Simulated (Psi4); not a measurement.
# Run report: CH6NPSi, excited-state calculation

- system: CH6NPSi, SMILES C1NP[SiH2]1
- method: CIS/aug-cc-pVDZ, RHF (Psi4 1.11)

The geometry comes from this level: PBE0-D4/def2-TZVP.

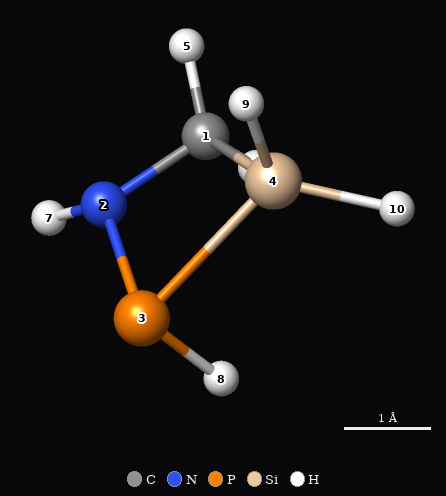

**Figure 1.** The structure as given in the input (ball-and-stick view, seen at a tilt; atoms are numbered from 1 in the order of the input).

## Input file (run.py)
```python
import psi4

psi4.set_memory(1600000000)
psi4.set_num_threads(1)
psi4.set_output_file('ch6npsi.out', False)

m = psi4.geometry("""
0 1
C     -0.518900     0.753700    -0.280300
N      0.388700     0.867200     0.865200
P      0.973900    -0.716000     1.275900
Si     0.382300    -0.797300    -0.907400
H     -0.525900     1.647300    -0.910700
H     -1.554200     0.512400     0.003600
H      0.126500     1.500500     1.609100
H     -0.253100    -1.393600     1.631500
H      1.493100    -0.499900    -1.848100
H     -0.429200    -1.925500    -1.435800
units angstrom
symmetry c1
""")

psi4.set_options({
    'basis': 'aug-cc-pVDZ',
    'puream': True,
    'scf_type': 'df',
    'save_jk': True,
})

from psi4.driver.procrouting.response.scf_response import tdscf_excitations
e, wfn = psi4.energy('scf', return_wfn=True)
states = tdscf_excitations(wfn, states=5, tda=True)
for k, s in enumerate(states, 1):
    print(f"root {k}: {s['EXCITATION ENERGY'] * 27.211386:.4f} eV  f = {s['OSCILLATOR STRENGTH (LEN)']:.4f}  {s['SYMMETRY']}")
print(f'total energy {e:.8f} hartree = {e * 27.211386:.5f} eV')
```

Run on 1 thread of Intel Xeon @ 2.50GHz (Skylake/Cascade Lake), 16 GiB of memory available, shared host.

Run as:
```bash
python run.py
```

## The program's output
```
Psi4 1.11 release

   => Loading Basis Set <=

    Name: AUG-CC-PVDZ
    Role: ORBITAL
    Keyword: BASIS

         ---------------------------------------------------------
                                   SCF
                              RHF Reference
                        1 Threads,   1525 MiB Core
         ---------------------------------------------------------

  ==> Geometry <==

    Molecular point group: c1
    Full point group: C1

    Geometry (in Angstrom), charge = 0, multiplicity = 1:

       Center              X                  Y                   Z               Mass
    ------------   -----------------  -----------------  -----------------  -----------------
         C           -0.946648059054     1.011449563180    -0.521256162388    12.000000000000
         N           -0.039048059054     1.124949563180     0.624243837612    14.003074004430
         P            0.546151940946    -0.458250436820     1.034943837612    30.973761998420
         SI          -0.045448059054    -0.539550436820    -1.148356162388    27.976926534650
         H           -0.953648059054     1.905049563180    -1.151656162388     1.007825032230
         H           -1.981948059054     0.770149563180    -0.237356162388     1.007825032230
         H           -0.301248059054     1.758249563180     1.368143837612     1.007825032230
         H           -0.680848059054    -1.135850436820     1.390543837612     1.007825032230
         H            1.065351940946    -0.242150436820    -2.089056162388     1.007825032230
         H           -0.856948059054    -1.667750436820    -1.676756162388     1.007825032230

  Running in c1 symmetry.

  Rotational constants: A =      0.22311  B =      0.15615  C =      0.10148 [cm^-1]
  Rotational constants: A =   6688.62330  B =   4681.19162  C =   3042.30673 [MHz]
  Nuclear repulsion =  222.369200712179634

  Charge       = 0
  Multiplicity = 1
  Electrons    = 48
  Nalpha       = 24
  Nbeta        = 24

  ==> Algorithm <==

  SCF Algorithm Type is DF.
  DIIS enabled.
  MOM disabled.
  Fractional occupation disabled.
  Guess Type is SAD.
  Energy threshold   = 1.00e-06
  Density threshold  = 1.00e-06
  Integral threshold = 1.00e-12

  ==> Primary Basis <==

  Basis Set: AUG-CC-PVDZ
    Blend: AUG-CC-PVDZ
    Number of shells: 70
    Number of basis functions: 154
    Number of Cartesian functions: 162
    Spherical Harmonics?: true
    Max angular momentum: 2

   => Loading Basis Set <=

    Name: (AUG-CC-PVDZ AUX)
    Role: JKFIT
    Keyword: DF_BASIS_SCF

  ==> Integral Setup <==

  DFHelper Memory: AOs need 0.116 GiB; user supplied 1.118 GiB.
  SCF_SUBTYPE=INCORE selected. In-core MEM_DF algorithm will be used.
  Using in-core AOs.

  ==> MemDFJK: Density-Fitted J/K Matrices <==

    J tasked:                   Yes
    K tasked:                   Yes
    wK tasked:                   No
    Memory [MiB]:              1144
    Algorithm:                 Core
    Schwarz Cutoff:           1E-12
    Mask sparsity (%):       0.0084
    Fitting Condition:        1E-10

   => Auxiliary Basis Set <=

  Basis Set: (AUG-CC-PVDZ AUX)
    Blend: AUG-CC-PVDZ-JKFIT
    Number of shells: 208
    Number of basis functions: 620
    Number of Cartesian functions: 712
    Spherical Harmonics?: true
    Max angular momentum: 3

  Minimum eigenvalue in the overlap matrix is 1.8547551441E-04.
  Reciprocal condition number of the overlap matrix is 1.5011915071E-05.
    Using symmetric orthogonalization.

  ==> Pre-Iterations <==

  SCF Guess: Superposition of Atomic Densities via on-the-fly atomic UHF (no occupation information).

   -------------------------
    Irrep   Nso     Nmo
   -------------------------
     A        154     154
   -------------------------
    Total     154     154
   -------------------------

  ==> Iterations <==

                           Total Energy        Delta E     RMS |[F,P]|

   @DF-RHF iter SAD:  -725.21111769969787   -7.25211e+02   0.00000e+00
   @DF-RHF iter   1:  -725.31639619741441   -1.05278e-01   3.07535e-03 ADIIS/DIIS
   @DF-RHF iter   2:  -725.41372474204138   -9.73285e-02   1.91158e-03 ADIIS/DIIS
   @DF-RHF iter   3:  -725.45749249667142   -4.37678e-02   3.37057e-04 ADIIS/DIIS
   @DF-RHF iter   4:  -725.45994838137983   -2.45588e-03   9.28218e-05 DIIS
   @DF-RHF iter   5:  -725.46010958190766   -1.61201e-04   2.28303e-05 DIIS
   @DF-RHF iter   6:  -725.46012879130171   -1.92094e-05   6.50092e-06 DIIS
   @DF-RHF iter   7:  -725.46013074347638   -1.95217e-06   2.05055e-06 DIIS
   @DF-RHF iter   8:  -725.46013094869215   -2.05216e-07   6.00929e-07 DIIS
  Energy and wave function converged.

  ==> Post-Iterations <==

    Orbital Energies [Eh]
    ---------------------

    Doubly Occupied:

       1A    -79.957514     2A    -68.792629     3A    -15.564522
       4A    -11.254744     5A     -7.495483     6A     -6.140322
       7A     -5.389489     8A     -5.388333     9A     -5.387765
      10A     -4.246403    11A     -4.245738    12A     -4.245570
      13A     -1.197021    14A     -0.900151    15A     -0.829691
      16A     -0.672909    17A     -0.650775    18A     -0.601452
      19A     -0.555497    20A     -0.483593    21A     -0.446044
      22A     -0.435769    23A     -0.376513    24A     -0.345624

    Virtual:

      25A      0.034124    26A      0.042612    27A      0.045378
      28A      0.051655    29A      0.067067    30A      0.075327
      31A      0.079024    32A      0.082533    33A      0.098746
      34A      0.105434    35A      0.116785    36A      0.125705
      37A      0.135418    38A      0.143584    39A      0.155878
      40A      0.159261    41A      0.168228    42A      0.175442
      43A      0.190717    44A      0.198757    45A      0.209511
      46A      0.210966    47A      0.222765    48A      0.232027
      49A      0.236706    50A      0.261180    51A      0.284363
      52A      0.296108    53A      0.319864    54A      0.344703
      55A      0.351419    56A      0.359387    57A      0.366907
      58A      0.374398    59A      0.391720    60A      0.405849
      61A      0.414189    62A      0.427165    63A      0.437780
      64A      0.442457    65A      0.457081    66A      0.465479
      67A      0.474157    68A      0.479283    69A      0.500864
      70A      0.510324    71A      0.519502    72A      0.532494
      73A      0.538773    74A      0.554297    75A      0.562590
      76A      0.568584    77A      0.592101    78A      0.603485
      79A      0.614882    80A      0.615869    81A      0.622208
      82A      0.639604    83A      0.647057    84A      0.660532
      85A      0.683337    86A      0.714847    87A      0.722355
      88A      0.745149    89A      0.755537    90A      0.784597
      91A      0.811457    92A      0.815559    93A      0.841449
      94A      0.856670    95A      0.879537    96A      0.888128
      97A      0.925997    98A      0.934001    99A      0.966541
     100A      0.971139   101A      0.990594   102A      0.999859
     103A      1.032758   104A      1.052410   105A      1.066632
     106A      1.098097   107A      1.124636   108A      1.177393
     109A      1.197475   110A      1.208477   111A      1.225806
     112A      1.269947   113A      1.278980   114A      1.327390
     115A      1.367817   116A      1.373280   117A      1.438687
     118A      1.530648   119A      1.557294   120A      1.627019
     121A      1.690852   122A      1.765503   123A      1.791274
     124A      1.869681   125A      1.909279   126A      1.945478
     127A      1.954331   128A      1.977279   129A      1.986774
     130A      2.015068   131A      2.049738   132A      2.113660
     133A      2.133690   134A      2.157865   135A      2.189969
     136A      2.233975   137A      2.269808   138A      2.286072
     139A      2.316861   140A      2.326853   141A      2.386988
     142A      2.401690   143A      2.457450   144A      2.494390
     145A      2.533316   146A      2.621386   147A      2.696134
     148A      2.813576   149A      2.853964   150A      2.888891
     151A      2.930936   152A      3.073551   153A      3.140650
     154A      3.498063

    Final Occupation by Irrep:
              A
    DOCC [    24 ]
    NA   [    24 ]
    NB   [    24 ]

  @DF-RHF Final Energy:  -725.46013094869215

   => Energetics <=

    Nuclear Repulsion Energy =            222.3692007121796337
    One-Electron Energy =               -1444.4515683970878399
    Two-Electron Energy =                 496.6222367362159957
    Total Energy =                       -725.4601309486921537

Computation Completed

Properties will be evaluated at   0.000000,   0.000000,   0.000000 [a0]

Properties computed using the SCF density matrix

 Multipole Moments:

 ------------------------------------------------------------------------------------
     Multipole            Electronic (a.u.)      Nuclear  (a.u.)        Total (a.u.)
 ------------------------------------------------------------------------------------

 L = 1.  Multiply by 2.5417464519 to convert [e a0] to [Debye]
 Dipole X            :          3.3255328           -3.9807210           -0.6551882
 Dipole Y            :         -1.5608891            1.7075169            0.1466278
 Dipole Z            :          2.9805806           -3.2253766           -0.2447960
 Magnitude           :                                                    0.7146303

 ------------------------------------------------------------------------------------

	total time  =          3 seconds =       0.05 minutes

******************************************************************************************
**********                               WARNING                                **********
**********       The names of excited state variables changed between 1.5       **********
**********     and 1.6. For a quick solution, remove the symmetry specifier     **********
**********   from the variable name. For full details, see 'Notes on Psivars'   **********
**********                        in the documentation.                         **********
******************************************************************************************

         ---------------------------------------------------------
                         TDSCF excitation energies
         ---------------------------------------------------------

  ==> Options <==

     Residual threshold  : 1.0000e-04
     Initial guess       : denominators
     Reference           : RHF
     Solver type         : TDA (Davidson)

  ==> Requested Excitations <==

      5 singlet states with A symmetry

  ==> Seeking the lowest 5 singlet states with A symmetry

                         Generalized Davidson Solver

  ==> Options <==

    Max number of iterations        = 60
    Eigenvector tolerance           = 1.0000e-04
    Max number of expansion vectors = 1000

  => Iterations <=
                           Max[D[value]]     Max[|R|]   # vectors
  DavidsonSolver iter   1:   2.89420e-01  6.76437e-02     20
  DavidsonSolver iter   2:   2.63483e-02  4.27119e-02     25
  DavidsonSolver iter   3:   5.79905e-03  2.28655e-02     30
  DavidsonSolver iter   4:   1.34381e-03  1.62002e-02     35
  DavidsonSolver iter   5:   1.04211e-03  1.78264e-02     40
  DavidsonSolver iter   6:   2.11136e-03  2.44970e-02     45
  DavidsonSolver iter   7:   1.25919e-03  1.78776e-02     50
  DavidsonSolver iter   8:   5.28880e-04  1.15851e-02     55
  DavidsonSolver iter   9:   2.11710e-04  7.76927e-03     59
  DavidsonSolver iter  10:   7.18549e-05  4.35787e-03     63
  DavidsonSolver iter  11:   1.66675e-05  2.19227e-03     64
  DavidsonSolver iter  12:   2.89985e-06  8.84100e-04     65
  DavidsonSolver iter  13:   4.48457e-07  3.83961e-04     66
  DavidsonSolver iter  14:   7.25187e-08  1.54070e-04     67
  DavidsonSolver iter  15:   8.47419e-09  5.69745e-05     68      Converged

******************************************************************************************
**********                               WARNING                                **********
**********  Length-gauge rotatory strengths are **NOT** gauge-origin invariant  **********
******************************************************************************************

                                    Excitation Energy         Total Energy        Oscillator Strength             Rotatory Strength
     #   Sym: GS->ES (Trans)        au              eV              au          au (length)    au (velocity)    au (length)    au (velocity)
    ---- -------------------- --------------- --------------- --------------- --------------- --------------- --------------- ---------------
     1        A->A (1 A)       0.21535         5.86008        -725.24478       0.0441          0.0044          0.1516          0.1054
     2        A->A (1 A)       0.24066         6.54870        -725.21947       0.0072          0.0091          0.1010          0.0869
     3        A->A (1 A)       0.24323         6.61856        -725.21690       0.1444          0.0945         -0.2213         -0.2393
     4        A->A (1 A)       0.25065         6.82057        -725.20948       0.0956          0.0276          0.0413          0.0117
     5        A->A (1 A)       0.27075         7.36752        -725.18938       0.0581          0.0226         -0.0673         -0.0518

Contributing excitations
Only contributions with abs(coeff) > 1.00e-01 will be printed:

Excited State    1 (1 A):   0.21535 au   211.57 nm f = 0.0441
  Sums of squares: Xssq =  1.000000e+00
     24a  ->  25a    -0.149976 ( 2.249%)
     24a  ->  26a    -0.566678 (32.112%)
     24a  ->  29a     0.230504 ( 5.313%)
     24a  ->  30a     0.155196 ( 2.409%)
     24a  ->  31a    -0.185680 ( 3.448%)
     24a  ->  33a    -0.399350 (15.948%)
     24a  ->  34a     0.365831 (13.383%)
     24a  ->  37a     0.133313 ( 1.777%)
     24a  ->  39a     0.115845 ( 1.342%)
     24a  ->  41a     0.157919 ( 2.494%)
     24a  ->  42a     0.165861 ( 2.751%)
     24a  ->  43a    -0.189416 ( 3.588%)
     24a  ->  45a    -0.107420 ( 1.154%)
     24a  ->  49a    -0.165064 ( 2.725%)

Excited State    2 (1 A):   0.24066 au   189.33 nm f = 0.0072
  Sums of squares: Xssq =  1.000000e+00
     23a  ->  25a    -0.214003 ( 4.580%)
     23a  ->  26a    -0.458327 (21.006%)
     23a  ->  29a     0.176241 ( 3.106%)
     23a  ->  30a     0.106296 ( 1.130%)
     23a  ->  31a    -0.139625 ( 1.950%)
     23a  ->  33a    -0.266512 ( 7.103%)
     23a  ->  34a     0.188800 ( 3.565%)
     23a  ->  37a     0.130182 ( 1.695%)
     23a  ->  39a     0.108460 ( 1.176%)
     23a  ->  41a     0.124904 ( 1.560%)
     23a  ->  42a     0.152039 ( 2.312%)
     23a  ->  43a    -0.126477 ( 1.600%)
     24a  ->  25a     0.303044 ( 9.184%)
     24a  ->  27a    -0.419019 (17.558%)
     24a  ->  28a    -0.106199 ( 1.128%)
     24a  ->  29a     0.189160 ( 3.578%)
     24a  ->  33a    -0.100648 ( 1.013%)
     24a  ->  38a     0.123960 ( 1.537%)
     24a  ->  40a     0.112186 ( 1.259%)

Excited State    3 (1 A):   0.24323 au   187.33 nm f = 0.1444
  Sums of squares: Xssq =  1.000000e+00
     23a  ->  25a    -0.152510 ( 2.326%)
     23a  ->  26a    -0.358965 (12.886%)
     23a  ->  29a     0.118615 ( 1.407%)
     23a  ->  31a    -0.105329 ( 1.109%)
     23a  ->  33a    -0.218438 ( 4.772%)
     23a  ->  34a     0.177013 ( 3.133%)
     23a  ->  39a     0.100607 ( 1.012%)
     23a  ->  42a     0.133478 ( 1.782%)
     23a  ->  43a    -0.101064 ( 1.021%)
     24a  ->  25a    -0.152970 ( 2.340%)
     24a  ->  26a    -0.178045 ( 3.170%)
     24a  ->  27a     0.602823 (36.340%)
     24a  ->  28a     0.137103 ( 1.880%)
     24a  ->  29a    -0.238569 ( 5.692%)
     24a  ->  37a    -0.126573 ( 1.602%)
     24a  ->  38a    -0.227617 ( 5.181%)

Excited State    4 (1 A):   0.25065 au   181.78 nm f = 0.0956
  Sums of squares: Xssq =  1.000000e+00
     24a  ->  25a     0.563774 (31.784%)
     24a  ->  27a     0.112249 ( 1.260%)
     24a  ->  28a     0.251063 ( 6.303%)
     24a  ->  29a     0.133443 ( 1.781%)
     24a  ->  30a    -0.326139 (10.637%)
     24a  ->  31a     0.192662 ( 3.712%)
     24a  ->  34a     0.132150 ( 1.746%)
     24a  ->  35a    -0.294130 ( 8.651%)
     24a  ->  36a     0.196345 ( 3.855%)
     24a  ->  37a    -0.158213 ( 2.503%)
     24a  ->  38a    -0.244672 ( 5.986%)
     24a  ->  39a    -0.105704 ( 1.117%)
     24a  ->  40a     0.102517 ( 1.051%)
     24a  ->  41a    -0.181936 ( 3.310%)
     24a  ->  42a     0.115248 ( 1.328%)
     24a  ->  44a    -0.125792 ( 1.582%)
     24a  ->  46a     0.134108 ( 1.799%)

Excited State    5 (1 A):   0.27075 au   168.28 nm f = 0.0581
  Sums of squares: Xssq =  1.000000e+00
     23a  ->  25a     0.459191 (21.086%)
     23a  ->  29a     0.112754 ( 1.271%)
     23a  ->  33a    -0.207311 ( 4.298%)
     23a  ->  34a     0.217039 ( 4.711%)
     23a  ->  35a    -0.192314 ( 3.698%)
     23a  ->  38a    -0.161638 ( 2.613%)
     23a  ->  46a     0.147419 ( 2.173%)
     24a  ->  25a    -0.277575 ( 7.705%)
     24a  ->  26a    -0.277967 ( 7.727%)
     24a  ->  27a    -0.230043 ( 5.292%)
     24a  ->  29a     0.106790 ( 1.140%)
     24a  ->  30a    -0.166817 ( 2.783%)
     24a  ->  31a     0.242086 ( 5.861%)
     24a  ->  32a     0.110557 ( 1.222%)
     24a  ->  33a     0.169421 ( 2.870%)
     24a  ->  36a     0.167539 ( 2.807%)
     24a  ->  38a     0.113137 ( 1.280%)
     24a  ->  44a    -0.132270 ( 1.750%)
     24a  ->  49a     0.147248 ( 2.168%)

******************************************************************************************
**********                               WARNING                                **********
**********       The names of excited state variables changed between 1.5       **********
**********     and 1.6. For a quick solution, remove the symmetry specifier     **********
**********   from the variable name. For full details, see 'Notes on Psivars'   **********
**********                        in the documentation.                         **********
******************************************************************************************
```

## Standard output
```
root 1: 5.8601 eV  f = 0.0441  A
root 2: 6.5487 eV  f = 0.0072  A
root 3: 6.6186 eV  f = 0.1444  A
root 4: 6.8206 eV  f = 0.0956  A
root 5: 7.3675 eV  f = 0.0581  A
total energy -725.46013095 hartree = -19740.77565 eV
```

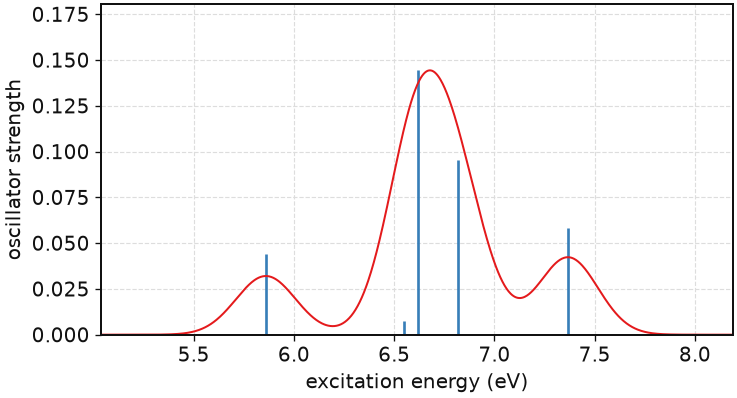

**Figure 2.** Computed excitations as sticks (degenerate states added up, dark ones marked on the axis), with a Gaussian envelope of 0.35 eV full width at half maximum, scaled to the tallest. Of the 5 states the lowest lies at 5.86 eV (f = 0.044); the strongest line is at 6.62 eV, or 187 nm (f = 0.144).

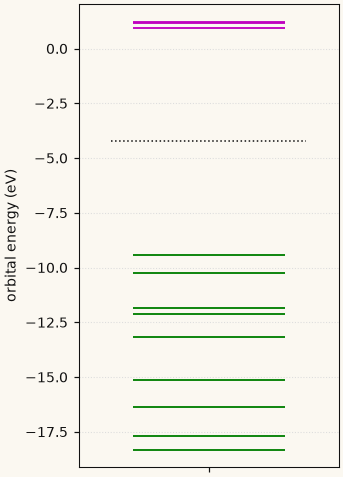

**Figure 3.** Orbital energies near the frontier (SCF reference); the dotted line parts filled from empty levels, and levels within 0.02 eV of each other stand side by side. Highest filled −9.40 eV, lowest empty 0.93 eV, 10.33 eV apart.

## Key numbers

- outcome: converged
- total energy: −725.460131 hartree
- basis functions: 154
- HOMO of the SCF reference: −9.40 eV
- LUMO of the SCF reference: 0.93 eV
- lowest excitation: 5.86 eV
- wall time: 11 s
- peak memory: 0.37 GiB
